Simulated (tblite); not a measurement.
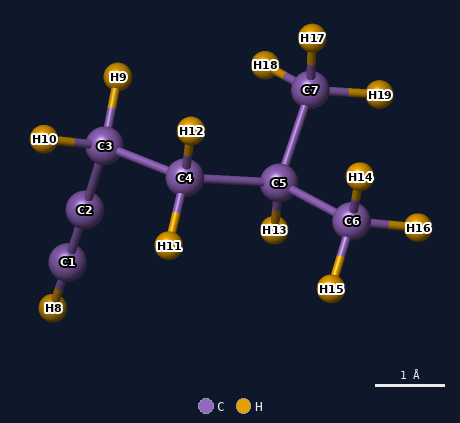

Starting structure of C$_{7}$H$_{12}$. The picture is a ball-and-stick view, seen from a free direction.

Method: GFN2-xTB geometry optimisation, gas phase (tblite 0.8.0).

```xyz
19

C     3.1861   -0.4516    0.7191
C     2.3477    0.4047    0.5081
C     1.3552    1.4401    0.2769
C     0.2376    0.9834   -0.6834
C    -0.6388   -0.1821   -0.1421
C    -1.6490   -0.5956   -1.2295
C    -1.3805    0.1897    1.1317
H     3.9153   -1.1978    0.9036
H     0.9288    1.7882    1.2231
H     1.8383    2.3110   -0.1719
H     0.6905    0.6699   -1.6288
H    -0.4079    1.8338   -0.8999
H    -0.0071   -1.0482    0.0686
H    -2.3175    0.2279   -1.4792
H    -1.1321   -0.8921   -2.1417
H    -2.2530   -1.4407   -0.8759
H    -1.9837    1.0938    1.0040
H    -0.6877    0.3537    1.9628
H    -2.0521   -0.6210    1.4470
```

### Predict the outcome.

The energy falls by 1.45 kcal/mol in 56 geometry steps. The largest move after the best rigid fit is that of H8, 0.20 Å. Largest moves by element: H 0.20 Å, C 0.14 Å. Some distances before and after: C4–C5 1.555 → 1.532 Å, C1–C2 1.217 → 1.197 Å, C1–H8 1.060 → 1.049 Å, C6–H16 1.097 → 1.088 Å. The run took 0.21 s on 1 thread of Intel(R) Xeon(R) 6975P-C (shared host).

The structure at the end:

```xyz
19

C     3.0578   -0.5035    0.6924
C     2.2872    0.3925    0.5050
C     1.3439    1.4645    0.2614
C     0.2094    1.0225   -0.6706
C    -0.6063   -0.1607   -0.1390
C    -1.5872   -0.6278   -1.2129
C    -1.3644    0.1990    1.1372
H     3.7361   -1.2859    0.8598
H     0.9382    1.8069    1.2167
H     1.8783    2.3031   -0.1964
H     0.6436    0.7413   -1.6332
H    -0.4560    1.8731   -0.8396
H     0.0866   -0.9797    0.0846
H    -2.2890    0.1678   -1.4566
H    -1.0591   -0.9105   -2.1209
H    -2.1530   -1.4893   -0.8656
H    -1.9820    1.0815    0.9785
H    -0.6803    0.3943    1.9589
H    -2.0137   -0.6220    1.4329
```

After the run, drawn alike:

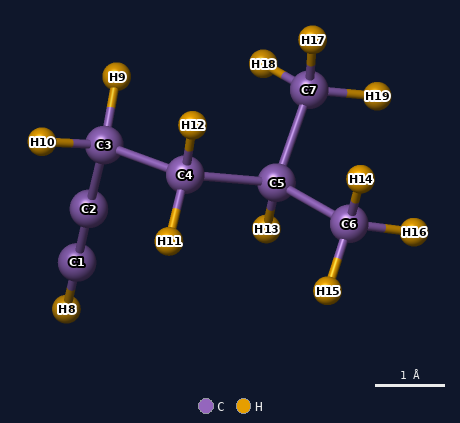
